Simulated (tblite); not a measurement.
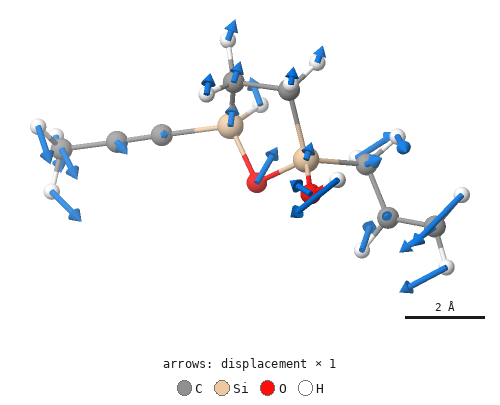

A relaxation of C8H14O2Si2. The starting structure is drawn; blue arrows show the displacements, at their true length. The two geometries are superimposed by the best rigid fit.

A ball-and-stick model, seen at a tilt.

These are results of tblite, GFN2-xTB geometry optimisation, gas phase, not measurements. 

### Atoms of which element are displaced furthest, and by how much?

Hydrogen: up to 1.99 Å, against 1.20 Å for oxygen.

### What did the optimiser do to the structure, and how much energy did it gain?

The largest moves after the best rigid fit, 1.99 Å, are those of H atoms. Largest moves by element: H 1.99 Å, O 1.20 Å, C 1.14 Å, Si 0.68 Å. Among the contacts that change: O–Si 1.721 → 1.628 Å, O–Si 1.713 → 1.645 Å, C–Si 1.842 → 1.908 Å, C–H 1.133 → 1.088 Å. Among the angles between lasting bonds that change: Si–O–Si 101.6° → 118.3°, C–Si–C 111.4° → 119.1°, Si–O–H 112.8° → 120.1°. Among other motions, torsion angles change about O–Si by about 125°, C–Si by about 25°. The energy falls by 24.2 kcal/mol in 241 geometry steps. Cost: 9.8 s on 2 threads of Intel(R) Xeon(R) Platinum 8175M CPU @ 2.50GHz, on a shared host.
